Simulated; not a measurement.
## 1T-NbSTe bilayer, AA: dipole of the cell against applied field, fitted and tested on a withheld row

System: 1T-NbSTe bilayer, AA, 2 Te, 2 Nb and 2 S in the cell. Cell as run: a = 3.539, b = 3.539, c = 27.806 Å, angles 90.0, 90.0, 120.0°, 6 atoms. From the study “1T-NbSTe bilayer (AA) in a perpendicular field”.

Method: plane-wave DFT, r2SCAN-D4, built-in PAW; response to a field along the normal, atoms held. The program's warnings: stability check not made and xc potential rough in thin density. There is no gap over 0.03 eV, with or without the field. For an open d or f shell that can be the fault of a semilocal functional without a Hubbard term. Spin-orbit coupling is left out, which matters for the bands of elements this heavy.

Results; the value marked ? is withheld:

| applied field (V/Å) | dipole of the cell (e·Å) |
| --- | --- |
| -0.2 | -0.1965 |
| -0.1 | -0.1243 |
| 0 | -0.0520 |
| 0.1 | ? |
| 0.2 | 0.0927 |
| 0.35 | 0.2013 |

What dipole of the cell should the row at applied field = 0.1 V/Å hold? Fit a suitable law to the other rows.

**Law.** In a weak field the induced dipole is proportional to the field, so the points should lie on a straight line whose intercept is the permanent dipole. In symbols, p = c0 + c1 F, with dipole of the cell in e·Å.

**Fit.** Least squares on 5 rows: the means are 0.05 for F and -0.01576 for the value; the sums about the means are Sxx = 0.2 and Sxy = 0.144665. So c1 = Sxy/Sxx = 0.723325 and c0 = -0.01576 − c1 × 0.05 = -0.051926.

| applied field (V/Å) | computed | fit | computed − fit |
| --- | --- | --- | --- |
| -0.2 | -0.1965 | -0.19659 | 0.00009 |
| -0.1 | -0.1243 | -0.12426 | -0.00004 |
| 0 | -0.0520 | -0.05193 | -0.00007 |
| 0.2 | 0.0927 | 0.09274 | -0.00004 |
| 0.35 | 0.2013 | 0.20124 | 0.00006 |

The slope, 0.723 e Å²/V, is the response of the cell; times 14.40 eV Å it is a polarisability volume α of 10.4 Å³. Over the cell's area of 10.85 Å², 4πα/A = 12.1 Å, which in a slab model is d (1 − 1/ε).

**Prediction.** At applied field = 0.1 V/Å the law predicts 0.02041 e·Å. The computed value is 0.0203 e·Å, 0.00011 below the prediction. The row lies between fitted rows, so this is an interpolation. The miss is 1.6 times the rms residual of the fit, 0.00006.

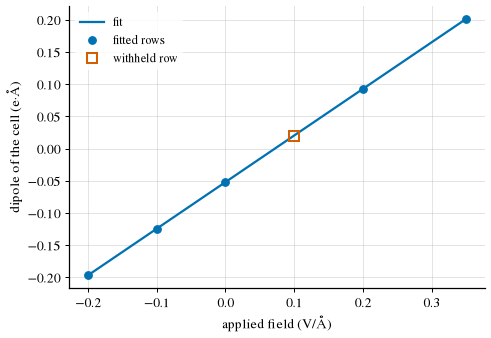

The rows, the fitted law and the withheld row.

Measured cost of this study's runs, whether or not they are used above (r2SCAN-D4, spin-polarised, NbTeS, 6 atoms, k-mesh 12×12×1, cutoff 500 eV), all on 4 threads of Arm Neoverse V2, shared host:

| run | runs | wall time |
| --- | --- | --- |
| SCF, bands and DOS | 2 | 1.8 to 7.1 min each |
| SCF and bands | 4 | 1.8 to 7.3 min each |

[Hosts, paths, dates, database ids (printed as entryN), source tags and the programs' standing remarks are cut or masked in the printed files.]

[Maps of the electrostatic potential energy from the program leave out the sawtooth potential of an applied field or a dipole correction, so their vacuum need not be flat; planar profiles and work functions include it.]
